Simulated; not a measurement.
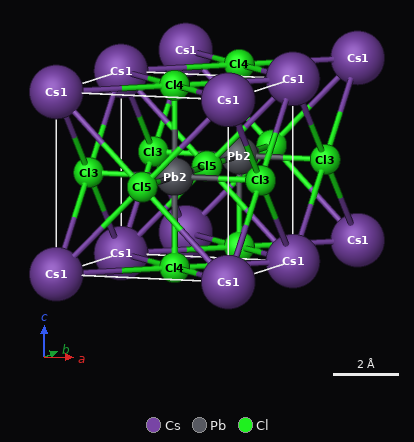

*The input geometry (ball-and-stick view of the cell of the calculation, repeated 1 × 2 × 1, seen slightly off an axis; atoms are numbered from 1 in the order of the input). An atom can appear more than once, as a periodic image.*

Run report: CsPbCl$_{3}$, single-point calculation (part 1 of 2)

The run: single-point calculation of CsPbCl$_{3}$ (Pm-3m, 5 atoms in the cell). Method and program: DFT, PBE, plane waves, PAW, spin-orbit coupling.

The structure was built on a prototype by a generator; it need not be a known phase. Figures and captions count atoms from 1; the log counts them from 0 in places.

## The program's output
```
Engine: dft, aarch64-unknown-linux-gnu
Pseudopotentials: kind: paw_fr
Pseudopotential: Cs, paw_fr, valence charge 9, recommended cutoff 420 eV (normal), Cs.paw#standard-fr
Pseudopotential: Pb, paw_fr, valence charge 14, recommended cutoff 420 eV (normal), Pb.paw#standard-fr
Pseudopotential: Cl, paw_fr, valence charge 7, recommended cutoff 420 eV (normal), Cl.paw#standard-fr
Functional definition: PBE
  parameter kappa = 0.804
  parameter beta = 0.06672455060314922
  exchange = pbe_x(kappa = kappa, mu = beta*pi^2/3)
  correlation = pbe_c(beta = beta)
non-collinear run that drives no moment, with spin-orbit: no starting moment large enough to seed its density (crystal.atoms[].spin), no starting occupations that ask for one, no magnetisation constraint and no magnetic field, so the semilocal B_xc is pinned to zero
Crystal: 5 atoms, lattice volume = 188.422 Å³
Basis set: ecut = 420 eV, 3743 PW (Γ), exchange–correlation on 80×80×80 points (8 copies of the dense FFT grid, shifted against one another)
Bands: 54, of which v1, the nominal top of the filled ones, is band 44 counted from 1 (43 counted from 0)
Symmetry: 48 space group operations + 48 with time reversal
Magnetic group: BNS 221.93 (UNI 1595), of the structure as read, at distance tolerance 5.7e-5 Å
k-points: 10 of 64
Projection manifold: j_resolved (fully-relativistic pseudo-atomic orbitals)
Non-local potential: Cs, projectors of the file, l = 0: 3, l = 1: 4, l = 2: 4, l = 3: 4
Non-local potential: Pb, projectors of the file, l = 0: 2, l = 1: 4, l = 2: 4, l = 3: 4
Non-local potential: Cl, projectors of the file, l = 0: 2, l = 1: 4, l = 2: 4
PAW form: soft (Blöchl's): semilocal exchange-correlation on the pseudo side does not see the compensation charge
PAW one-centre angular grid: Cs, 194 points (default); XC on 64 Gauss nodes
PAW one-centre angular grid: Pb, 590 points (default); XC on 96 Gauss nodes
PAW one-centre angular grid: Cl, 110 points (default); XC on 64 Gauss nodes
Initial density: superposition of atomic densities (chi_scale 0.1, normalization cell, long waves kept (reshape's long-wave potential 0.01 eV rms))
Initial wavefunctions: pseudopotential atomic-orbital guess
Functional: x = pbe(κ = 0.804, μ = 0.2195149727645171), c = pbe(β = 0.06672455060314922)
SCF iter   1: F=—  HF=-20867.029801 eV  |F-HF|=—  |Δ(HF+E_count)|=         —  Δρ=2.14e-2  dr2=2.14e0  dr2_m=0.00e0 (ungated)  ethr=1.00e-1  |M|=0.00e0 ∫|m|=0.00e0 μB  |m|>n=0.0e0 m-floor=0.0e0 τ_xc=0.0e0  β_m=0.30  ⟨swp⟩=6.5  Hψ=1874  notcnv=0
preconditioner: auto → Resta (q_TF=auto, 2.141 Å⁻¹)  ε∞=3.0  [insulator: Δε(μ)=0.864 eV  Ē_g=11.708 eV  σ=0.050 eV  W_gap=1.00  n_scr=26 (ndim 8)  ℏωp=16.7 eV  f_vac=0.020  D(μ)=0.00/eV (n_scr^D=0)  ε∞_Penn≈3.0]
spin=Noncollinear: Resta preconditioning applied to the charge; magnetization (m_x, m_y, m_z) channels mix plain (no charge-response kernel on spin).
SCF iter   2: F=—  HF=-20866.599288 eV  |F-HF|=—  |Δ(HF+E_count)|=   4.31e-1  Δρ=1.51e-2  dr2=1.23e0  dr2_m=0.00e0 (ungated)  ethr=4.87e-3  |M|=0.00e0 ∫|m|=0.00e0 μB  |m|>n=0.0e0 m-floor=0.0e0 τ_xc=0.0e0  β_m=0.65  ⟨swp⟩=6.7  Hψ=1308  notcnv=0  defer=34
iter 3 solved again at ethr=9.91e-5 eV; its pass at ethr=2.79e-3 eV (dr2=4.36e-2 eV) is discarded
SCF iter   3: F=—  HF=-20866.016846 eV  |F-HF|=—  |Δ(HF+E_count)|=   5.82e-1  Δρ=4.31e-3  dr2=4.48e-2  dr2_m=0.00e0 (ungated)  ethr=9.91e-5  |M|=0.00e0 ∫|m|=0.00e0 μB  |m|>n=0.0e0 m-floor=0.0e0 τ_xc=0.0e0  β_m=0.77  ⟨swp⟩=4.6  Hψ=2846  notcnv=0  defer=64
SCF iter   4: F=—  HF=-20866.009915 eV  |F-HF|=—  |Δ(HF+E_count)|=   6.93e-3  Δρ=1.19e-3  dr2=5.71e-3  dr2_m=0.00e0 (ungated)  ethr=9.91e-5  |M|=0.00e0 ∫|m|=0.00e0 μB  |m|>n=0.0e0 m-floor=0.0e0 τ_xc=0.0e0  β_m=0.81  ⟨swp⟩=4.9  Hψ=1304  notcnv=0  defer=60
SCF iter   5: F=—  HF=-20866.009894 eV  |F-HF|=—  |Δ(HF+E_count)|=   2.07e-5  Δρ=3.20e-4  dr2=2.52e-4  dr2_m=0.00e0 (ungated)  ethr=1.30e-5  |M|=0.00e0 ∫|m|=0.00e0 μB  |m|>n=0.0e0 m-floor=0.0e0 τ_xc=0.0e0  β_m=0.89  ⟨swp⟩=5.0  Hψ=1494  notcnv=0  defer=48
SCF iter   6: F=—  HF=-20866.010153 eV  |F-HF|=—  |Δ(HF+E_count)|=   2.59e-4  Δρ=8.11e-5  dr2=1.45e-5  dr2_m=0.00e0 (ungated)  ethr=5.74e-7  |M|=0.00e0 ∫|m|=0.00e0 μB  |m|>n=0.0e0 m-floor=0.0e0 τ_xc=0.0e0  β_m=0.94  ⟨swp⟩=4.7  Hψ=1438  notcnv=0  defer=32
SCF iter   7: F=—  HF=-20866.010177 eV  |F-HF|=—  |Δ(HF+E_count)|=   2.41e-5  Δρ=1.86e-5  dr2=9.87e-7  dr2_m=0.00e0 (ungated)  ethr=3.29e-8  |M|=0.00e0 ∫|m|=0.00e0 μB  |m|>n=0.0e0 m-floor=0.0e0 τ_xc=0.0e0  β_m=0.97  ⟨swp⟩=4.3  Hψ=1380  notcnv=0  defer=22
SCF iter   8: F=-20866.010177 eV  HF=-20866.010177 eV  |F-HF|=4.50e-8  |Δ(HF+E_count)|=   2.17e-7  Δρ=8.00e-6  dr2=9.43e-8  dr2_m=0.00e0 (ungated)  ethr=2.24e-9  |M|=0.00e0 ∫|m|=0.00e0 μB  |m|>n=0.0e0 m-floor=0.0e0 τ_xc=0.0e0  ⟨swp⟩=4.6  Hψ=1546  notcnv=0  defer=14
SCF 1 converged in 8 iterations: F = -20866.010177 eV  dr2 = 9.43e-8
  Residual-converged pass: ⟨swp⟩=7.3  Hψ=2867  notcnv=0  max |occ|·‖R‖ = 9.7e-9 eV (tolerance 1.0e-8 eV)  dr2=9.60e-8  dr2_m=0.00e0 (ungated)  dr2_onsite=8.97e-9  max |Δocc| = 1.9e-46
  greatest PAW one-centre occupation: 0.981 electrons in one spin orbital (limit 2), on the Pb atom at site 1 (counted from 0), in its partial waves of l = 2
SCF converged after 8 iterations
Magnetization: |M| = 0.0000 μB,  M = (+0.0000, +0.0000, +0.0000) μB
Absolute magnetization: 0.0000 μB (∫|m|)
  site 0: m = (+0.0000, +0.0000, +0.0000) μB, |m| = 0.0000 μB  (R = 1.67 Å)
  site 1: m = (+0.0000, +0.0000, +0.0000) μB, |m| = 0.0000 μB  (R = 1.18 Å)
  site 2: m = (+0.0000, +0.0000, +0.0000) μB, |m| = 0.0000 μB  (R = 1.18 Å)
  site 3: m = (+0.0000, +0.0000, +0.0000) μB, |m| = 0.0000 μB  (R = 1.18 Å)
  site 4: m = (+0.0000, +0.0000, +0.0000) μB, |m| = 0.0000 μB  (R = 1.18 Å)
Free energy (F): -20866.010177 eV
Harris-Foulkes:  -20866.010177 eV  (|F-HF|=4.50e-8)
Internal energy: -20866.010177 eV  (E = F + TS)
E sigma→0 (E₀):  -20866.010177 eV
Fermi energy:    3.638789 eV
--- Per-component energies (eV) ---
  E_band       = -258.306722
  E_kinetic    = 911.321677
  E_local      = -2747.950987  (includes V_loc(G=0)·N_el)
  E_nonlocal   = 466.020624
  E_hartree    = 1039.218494
  E_xc         = -717.255809
  E_vxc        = -625.542188  (∫ρ·V_xc dr)
  E_paw        = -17490.281222  (= ΣΔE_a)
  E_vpaw       = -340.597520  (= ΣTr[D̂ρ^β])
  E_aug_tail   = 0.000321  (compensation charges beyond the density's cutoff)
  E_ewald      = -2327.083276
  E_smearing   = -0.000000  (= −TS)
  E_closure    = -0.000000  (closes the sum)
  Σ components = -20866.010177   (vs F -20866.010177, Δ=0.00e0)
--- Forces (eV/Å), atoms counted from 1 ---
  atom   1  Cs    -0.00000000     0.00000000    -0.00000000
  atom   2  Pb     0.00000000    -0.00000000     0.00000000
  atom   3  Cl     0.00000000     0.00000000     0.00000000
  atom   4  Cl     0.00000000    -0.00000000     0.00000000
  atom   5  Cl    -0.00000000    -0.00000000    -0.00000000
  max |Σ_I F_I| component: 4.10e-28 eV/Å
--- Stress (GPa, compression-positive) ---
        0.015932       0.000000       0.000000
       -0.000000       0.015932       0.000000
        0.000000       0.000000       0.015932
  P = ⅓ Tr σ = 0.0159 GPa (0.159 kbar)
--- Band table (eV; the first three rows and the last of 10) ---
  k-point 0: bands = ["-17.8821", "-17.8821", "-14.6814", "-14.6814", "-14.6814", "-14.6814", "-12.2671", "-12.2671", "-12.2671", "-12.2671", "-12.0688", "-12.0688", "-11.4291", "-11.4291", "-10.6792", "-10.6792", "-10.6792", "-10.6792", "-5.8231", "-5.8231", "-4.2018", "-4.2018", "-4.2018", "-4.2018", "-3.2372", "-3.2372", "-1.1727", "-1.1727", "-0.8156", "-0.8156", "-0.8156", "-0.8156", "0.9673", "0.9673", "0.9673", "0.9673", "0.9693", "0.9693", "1.0248", "1.0248", "1.1132", "1.1132", "1.1132", "1.1132", "6.7908", "6.7908", "7.8210", "7.8210", "7.8596", "7.8596", "7.8596", "7.8596", "8.7291", "8.7291"]
  k-point 1: bands = ["-17.8814", "-17.8814", "-14.6815", "-14.6815", "-14.6742", "-14.6742", "-12.2671", "-12.2671", "-12.2252", "-12.2252", "-12.0693", "-12.0693", "-11.3631", "-11.3631", "-10.8225", "-10.8225", "-10.6785", "-10.6785", "-5.8195", "-5.8195", "-4.1971", "-4.1971", "-4.1925", "-4.1925", "-3.7138", "-3.7138", "-1.0361", "-1.0361", "-0.7834", "-0.7834", "0.0013", "0.0013", "0.9061", "0.9061", "0.9267", "0.9267", "0.9645", "0.9645", "0.9802", "0.9802", "1.0634", "1.0634", "1.1419", "1.1419", "6.9655", "6.9655", "7.4037", "7.4037", "8.2232", "8.2232", "8.2323", "8.2323", "8.7166", "8.7166"]
  k-point 2: bands = ["-17.8807", "-17.8807", "-14.6815", "-14.6815", "-14.6671", "-14.6671", "-12.2671", "-12.2671", "-12.1819", "-12.1819", "-12.0697", "-12.0697", "-11.1828", "-11.1828", "-11.0817", "-11.0817", "-10.6778", "-10.6778", "-5.8160", "-5.8160", "-4.1936", "-4.1936", "-4.1832", "-4.1832", "-4.0262", "-4.0262", "-0.9844", "-0.9844", "-0.7500", "-0.7500", "0.4699", "0.4699", "0.8447", "0.8447", "0.8881", "0.8881", "0.9367", "0.9367", "0.9561", "0.9561", "1.0118", "1.0118", "1.7012", "1.7012", "5.8767", "5.8767", "7.9521", "7.9521", "8.4030", "8.4030", "8.6731", "8.6731", "8.8414", "8.8414"]
  k-point 9: bands = ["-17.8784", "-17.8784", "-14.6597", "-14.6597", "-14.6597", "-14.6597", "-12.1061", "-12.1061", "-12.1061", "-12.1061", "-12.0717", "-12.0717", "-11.0903", "-11.0903", "-11.0735", "-11.0735", "-11.0735", "-11.0735", "-5.8507", "-5.8507", "-5.2645", "-5.2645", "-4.2501", "-4.2501", "-4.2501", "-4.2501", "0.4538", "0.4538", "0.4538", "0.4538", "0.4586", "0.4586", "0.8142", "0.8142", "0.8142", "0.8142", "1.3170", "1.3170", "1.3836", "1.3836", "1.3836", "1.3836", "3.1556", "3.1556", "4.1220", "4.1220", "5.7832", "5.7832", "5.7832", "5.7832", "8.5467", "8.5467", "8.8572", "8.8572"]
```

## File rho_z.tsv
```
# z_ang	rho[e/angstrom^3]	m_x[e/angstrom^3]	m_y[e/angstrom^3]	m_z[e/angstrom^3]	m_norm[e/angstrom^3]
# format = dft-planar-average/11
# lattice	5.732934971	0.000000000	0.000000000
# lattice	0.000000000	5.732934971	0.000000000
# lattice	0.000000000	0.000000000	5.732934971
# sites	5
# site	55	0.000000000	0.000000000	0.000000000
# site	82	2.866467485	2.866467485	2.866467485
# site	17	0.000000000	2.866467485	2.866467485
# site	17	2.866467485	2.866467485	0.000000000
# site	17	2.866467485	0.000000000	2.866467485
0.000000	2.795157e-1	0.000000e0	0.000000e0	0.000000e0	0.000000e0
0.143323	2.792340e-1	0.000000e0	0.000000e0	0.000000e0	0.000000e0
0.286647	2.738246e-1	0.000000e0	0.000000e0	0.000000e0	0.000000e0
0.429970	2.545222e-1	0.000000e0	0.000000e0	0.000000e0	0.000000e0
0.573293	2.181777e-1	0.000000e0	0.000000e0	0.000000e0	0.000000e0
0.716617	1.718427e-1	0.000000e0	0.000000e0	0.000000e0	0.000000e0
0.859940	1.266106e-1	0.000000e0	0.000000e0	0.000000e0	0.000000e0
1.003264	9.001321e-2	0.000000e0	0.000000e0	0.000000e0	0.000000e0
1.146587	6.504083e-2	0.000000e0	0.000000e0	0.000000e0	0.000000e0
1.289910	5.164659e-2	0.000000e0	0.000000e0	0.000000e0	0.000000e0
1.433234	4.875333e-2	0.000000e0	0.000000e0	0.000000e0	0.000000e0
1.576557	5.614905e-2	0.000000e0	0.000000e0	0.000000e0	0.000000e0
1.719880	7.541227e-2	0.000000e0	0.000000e0	0.000000e0	0.000000e0
1.863204	1.101769e-1	0.000000e0	0.000000e0	0.000000e0	0.000000e0
2.006527	1.659529e-1	0.000000e0	0.000000e0	0.000000e0	0.000000e0
2.149851	2.481273e-1	0.000000e0	0.000000e0	0.000000e0	0.000000e0
2.293174	3.536169e-1	0.000000e0	0.000000e0	0.000000e0	0.000000e0
2.436497	4.635194e-1	0.000000e0	0.000000e0	0.000000e0	0.000000e0
2.579821	5.536608e-1	0.000000e0	0.000000e0	0.000000e0	0.000000e0
2.723144	6.099555e-1	0.000000e0	0.000000e0	0.000000e0	0.000000e0
2.866467	6.287579e-1	0.000000e0	0.000000e0	0.000000e0	0.000000e0
3.009791	6.099555e-1	0.000000e0	0.000000e0	0.000000e0	0.000000e0
3.153114	5.536608e-1	0.000000e0	0.000000e0	0.000000e0	0.000000e0
```

Run time: the run behind this (5 atoms in its input) took 17 s (wall time) on 4 threads of Arm Neoverse V1, with a peak memory of 0.96 GiB. Command: `dft run input.yaml --threads 4 --pin off --max-ram 7168MiB --backend cpu --events-out ev --progress --plain --runs-dir out`. The host was shared, and the program was a development build.
